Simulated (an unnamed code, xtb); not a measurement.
Ligand exchange: C2H6S + C2H7AlS → CH4S2 + C3H9Al

Gas-phase species: C2H6S (dimethyl sulfide) `CSC`, singlet; C2H7AlS `C[CH2][AlH][SH]`, singlet; CH4S2 `CSS`, singlet; C3H9Al `C[CH2][AlH][CH3]`, singlet. The partners trade CH3 for SH: S–CH3 and Al–SH bonds give way to S–SH and Al–CH3.

Shapes, held fixed at every level: PBE0-D4/def2-TZVP. Flexible molecules stand in one conformer, not always the lowest. Programs: unnamed code, xtb 6.7.1. The zero-point and thermal change to 298 K, harmonic and unscaled (PBE0-D4/def2-TZVP), is -5.3 kJ/mol.

| level | kind | ΔH(298 K) (kJ/mol) | less CCSD(T)/CBS estimate |
| --- | --- | --- | --- |
| GFN0-xTB | semi-empirical | +107.4 | +2.5 |
| PBE-D4/def2-TZVPP | GGA | +94.1 | -10.8 |
| B3LYP-D4/def2-TZVPP | global hybrid | +97.3 | -7.6 |
| PBE0-D4/def2-TZVPP | global hybrid | +100.3 | -4.6 |
| wB97X-V/def2-TZVPP | range-separated hybrid | +103.3 | -1.6 |
| MP2/def2-TZVPP | perturbation theory | +110.2 | +5.3 |
| CCSD(T)/def2-TZVPP | coupled cluster or CI | +108.1 | +3.2 |
| CCSD/def2-TZVPP | coupled cluster or CI | +108.8 | +3.9 |
| CCSD(T)/CBS estimate | coupled cluster or CI | +104.9 | 0.0 |

The highest level, CCSD(T)/CBS estimate, gives ΔH(298 K) = +104.9 kJ/mol; the levels span +94.1 to +110.2. The column of differences is taken from that level and isn't an error. No measured value is set beside it here. The CBS estimate extrapolates MP2 from def2-TZVPP and def2-QZVPP and adds CCSD(T) − MP2 in the triple-zeta set, cores frozen.

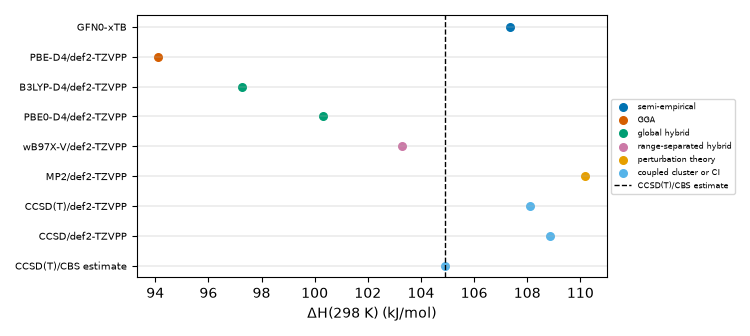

The values of the table, level by level.

Cost: PBE0-D4/def2-TZVP vibrational analysis in the unnamed code (4 runs, 7 to 13 atoms), 57 s to 6.4 min each on 2 to 4 threads. Each time covers all that its run computed. Some hosts were shared, and the unnamed code was a development build.
